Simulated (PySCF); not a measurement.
**C₇H₂₁FOSi₃: NMR shielding calculation**

C₇H₂₁FOSi₃, computed with GIAO PBE0/6-31G* NMR shielding, non-relativistic, gas phase (PySCF 2.14.0).

The geometry comes from this level: GFN2-xTB. Figures and captions count atoms from 1; the log counts them from 0 in places.

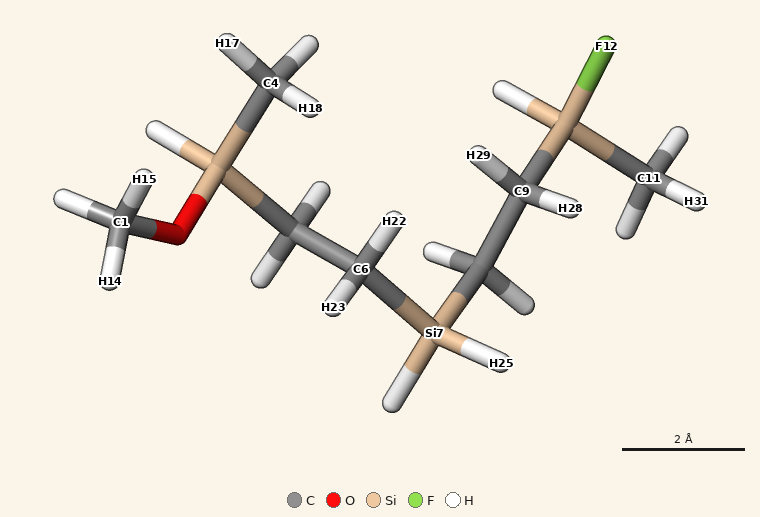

Figure 1. The input geometry (stick view, seen at a tilt; atoms are numbered from 1 in the order of the input). Bond lengths as drawn: C–C 1.53 Å, C–H 1.09 Å, C–O 1.40 Å, C–Si 1.89 to 1.91 Å, F–Si 1.62 Å, H–Si 1.46 to 1.47 Å and O–Si 1.63 Å.

## Input
```
{"job": {"xc": "PBE0", "basis": "6-31G*", "kind": "nmr", "pop": false}, "charge": 0, "multiplicity": 1}
C      5.274392     0.355373     0.703198
O      3.986464     0.565708     0.207838
Si     2.954537    -0.536163    -0.405822
C      2.623321    -1.957327     0.818545
C      1.393059     0.489544    -0.741618
C      0.770040     1.087434     0.522411
Si    -0.779001     2.131198     0.163898
C     -2.066586     1.086842    -0.779237
C     -2.441242    -0.204831    -0.045875
Si    -3.685430    -1.276094    -0.996669
C     -5.355323    -0.416403    -1.234477
F     -3.956867    -2.603249    -0.099504
H      5.938479    -0.004176    -0.086532
H      5.649929     1.306609     1.082215
H      5.268672    -0.377601     1.513348
H      3.494519    -1.112957    -1.649840
H      3.490495    -2.605219     0.917197
H      2.388761    -1.576265     1.809743
H      1.791718    -2.578166     0.501163
H      1.624048     1.293836    -1.440134
H      0.664694    -0.150334    -1.240297
H      0.523308     0.281797     1.216290
H      1.516935     1.703871     1.023279
H     -0.430928     3.300356    -0.655901
H     -1.369182     2.585206     1.433215
H     -1.685557     0.837361    -1.771105
H     -2.967304     1.680125    -0.942867
H     -2.842037     0.049650     0.938331
H     -1.535899    -0.786892     0.138208
H     -3.140616    -1.816212    -2.239464
H     -5.757104    -0.062611    -0.288299
H     -5.273232     0.438760    -1.897961
H     -6.083999    -1.097348    -1.664814
```

The first line tells a small driver script what to run in PySCF; the rest is the geometry in Å.

Run on 1 CPU thread, shared host.

Run as:
```bash
OMP_NUM_THREADS=1 python <driver script> task.json out
```

## Output
```
coarse grid: 27672 points
cycle   1  E = -1322.0092956489  dE =  8.039e-01  |g| = 9.895e-01  |ddm| = 4.789e+00
cycle   2  E = -1321.8375250982  dE =  1.718e-01  |g| = 1.377e+00  |ddm| = 2.067e+00
cycle   3  E = -1322.2119157271  dE = -3.744e-01  |g| = 1.430e-01  |ddm| = 1.306e+00
cycle   4  E = -1322.2158112528  dE = -3.896e-03  |g| = 4.631e-02  |ddm| = 1.477e-01
cycle   5  E = -1322.2163163833  dE = -5.051e-04  |g| = 8.550e-03  |ddm| = 4.814e-02
cycle   6  E = -1322.2163313730  dE = -1.499e-05  |g| = 3.392e-03  |ddm| = 1.077e-02
cycle   7  E = -1322.2163338377  dE = -2.465e-06  |g| = 4.400e-04  |ddm| = 3.059e-03
final grid: 249864 points
cycle   8  E = -1322.1021227368  dE = -3.887e-05  |g| = 1.292e-02  |ddm| = 2.825e-02
cycle   9  E = -1322.1020996305  dE =  2.311e-05  |g| = 1.648e-02  |ddm| = 2.460e-02
cycle  10  E = -1322.1021643976  dE = -6.477e-05  |g| = 1.516e-03  |ddm| = 1.405e-02
cycle  11  E = -1322.1021648618  dE = -4.642e-07  |g| = 2.178e-04  |ddm| = 1.479e-03
cycle  12  E = -1322.1021648707  dE = -8.886e-09  |g| = 7.996e-05  |ddm| = 2.749e-04
cycle  13  E = -1322.1021648721  dE = -1.436e-09  |g| = 2.783e-05  |ddm| = 9.235e-05
cycle  14  E = -1322.1021648723  dE = -1.646e-10  |g| = 5.412e-06  |ddm| = 2.666e-05
```

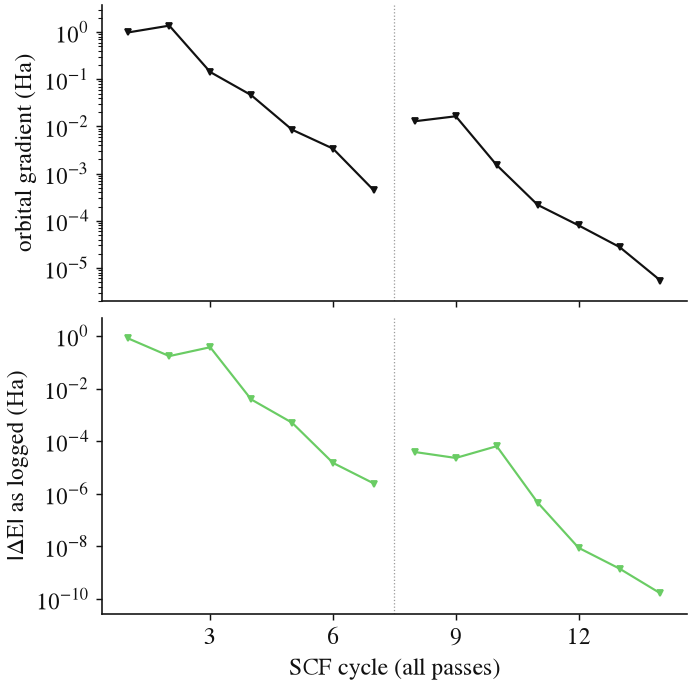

Figure 2. Convergence of the self-consistent field: orbital gradient and size of the energy change against the SCF cycle. The dotted line marks the change from a coarse to the final integration grid. The first 7 cycles use a coarse grid, the final grid takes over at cycle 8, and the field converges after 14 cycles in all.

```
converged SCF energy = -1322.1021648723

GIAO shielding tensors (ppm)
atom      isotropic    diamagn.    paramagn.     s11        s22        s33       span
  0 C      145.633     236.864     -91.231    120.170    123.732    192.997     72.826
  1 O      331.545     400.089     -68.543    283.919    343.290    367.427     83.508
  2 Si     405.971     884.081    -478.110    362.953    404.827    450.133     87.181
  3 C      199.910     253.943     -54.033    192.374    202.286    205.070     12.696
  4 C      185.155     252.942     -67.787    177.719    187.304    190.443     12.724
  5 C      194.385     250.830     -56.445    185.824    193.415    203.915     18.091
  6 Si     430.909     884.798    -453.890    392.690    435.938    464.098     71.408
  7 C      195.716     248.301     -52.585    183.828    199.329    203.990     20.162
  8 C      184.753     255.525     -70.772    175.924    182.598    195.738     19.814
  9 Si     382.724     879.714    -496.990    339.783    386.706    421.683     81.901
 10 C      197.446     249.147     -51.702    190.296    198.020    204.021     13.724
 11 F      372.284     468.281     -95.997    357.361    373.576    385.914     28.553
 12 H       28.647      25.189       3.458     24.417     26.002     35.521     11.105
 13 H       28.509      26.905       1.604     23.869     26.468     35.189     11.320
 14 H       28.725      26.482       2.243     23.795     27.365     35.015     11.221
 15 H       26.901      31.474      -4.573     23.940     24.641     32.124      8.184
 16 H       32.060      29.704       2.355     27.253     29.648     39.278     12.025
 17 H       32.163      33.568      -1.405     28.337     30.747     37.406      9.069
 18 H       32.656      33.933      -1.276     27.572     31.097     39.300     11.728
 19 H       31.562      33.664      -2.102     26.455     30.897     37.336     10.881
 20 H       32.079      36.734      -4.655     26.196     32.685     37.355     11.160
 21 H       31.533      36.388      -4.855     26.516     32.137     35.945      9.429
 22 H       31.293      33.587      -2.294     24.518     31.640     37.722     13.204
 23 H       27.991      31.851      -3.861     23.982     26.398     33.592      9.610
 24 H       27.958      32.167      -4.209     23.985     26.363     33.527      9.541
 25 H       31.709      34.321      -2.612     27.538     30.908     36.680      9.142
 26 H       31.994      32.925      -0.931     25.241     31.820     38.919     13.678
 27 H       31.513      34.495      -2.982     26.937     30.915     36.686      9.748
 28 H       31.395      37.465      -6.070     24.422     32.488     37.276     12.854
 29 H       26.836      31.754      -4.918     23.933     25.239     31.336      7.403
 30 H       32.158      28.977       3.181     27.837     30.391     38.245     10.409
 31 H       32.374      29.730       2.644     27.370     31.422     38.329     10.959
 32 H       32.039      25.480       6.558     27.557     28.903     39.656     12.099
```

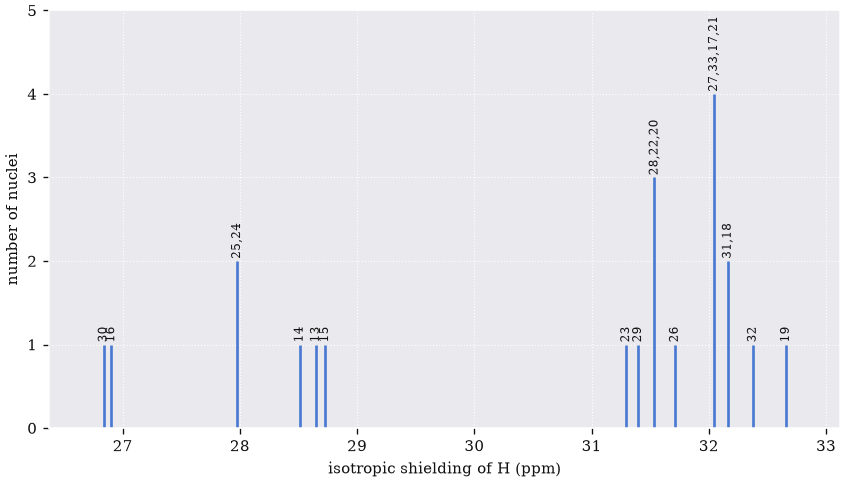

Figure 3. Isotropic shieldings of the hydrogen nuclei in this fixed geometry, labelled by atom number; shielding grows to the right, so chemical shift grows to the left. The least shielded is H30 (26.8 ppm), the most shielded H19 (32.7 ppm).

## Key numbers

```csv
quantity,value
outcome,converged
total energy,−1322.102165 hartree
HOMO,−7.34 eV
LUMO,1.02 eV
dipole moment,1.06 D
"isotropic shielding, C",145.6 to 199.9 ppm
"isotropic shielding, O",331.5 ppm
"isotropic shielding, Si",382.7 to 430.9 ppm
"isotropic shielding, F",372.3 ppm
"isotropic shielding, H",26.8 to 32.7 ppm
wall time,65 s
peak memory,1.3 GiB
```

Hardware used: one thread of Intel Xeon 6985P-C. The machine was shared with other jobs.
